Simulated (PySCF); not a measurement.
```xyz
14
charge 0, multiplicity 1
C    -1.8497    0.3918   -0.5796
C    -0.7190    0.0728    0.3776
C     0.6342    0.0108   -0.4170
C     1.8431   -0.3104    0.4028
F     2.2169    0.7051    1.2373
H    -1.9928   -0.3850   -1.2219
H    -1.7933    1.2839   -1.1249
H    -2.7880    0.4379   -0.0387
H    -0.7049    0.9190    1.1480
H    -0.9601   -0.8523    0.9166
H     0.4515   -0.7115   -1.2182
H     0.6512    0.8851   -1.0420
H     2.6416   -0.4980   -0.3271
H     1.7080   -1.2264    0.8643
```

Geometry: a frame of a GFN2-xTB molecular-dynamics simulation, not a minimum.

Describe the molecule in this file.

It has 14 atoms: 4 carbon, 9 hydrogen and 1 fluorine (C₄H₉F). Its SMILES string is `CCCCF`. It has no ring. Among its groups: C–F bond. Coordination: 4 C tetrahedral.

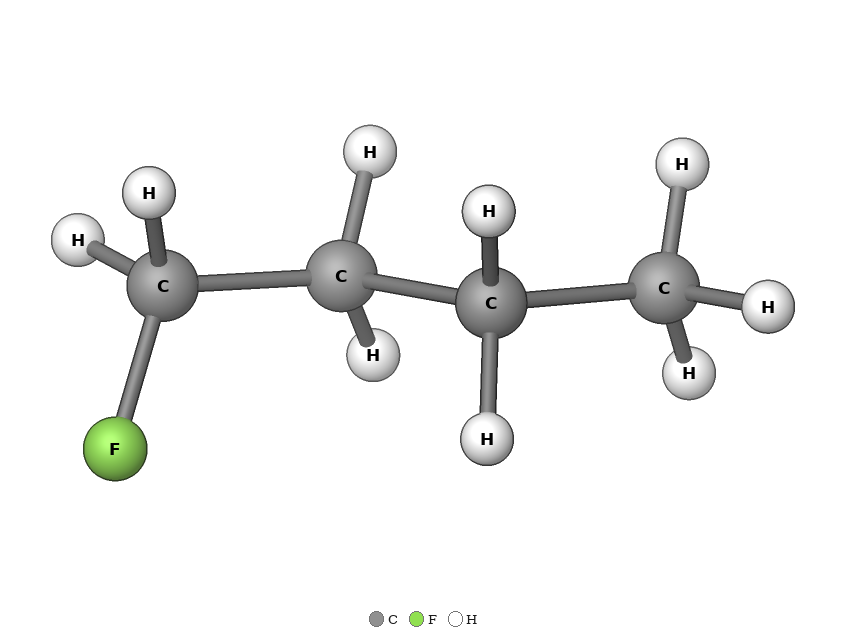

Run time: the PBE0/pcSseg-1 NMR shielding run behind this (14 atoms in its input) took 31 s (wall time) on one thread (processor not recorded).
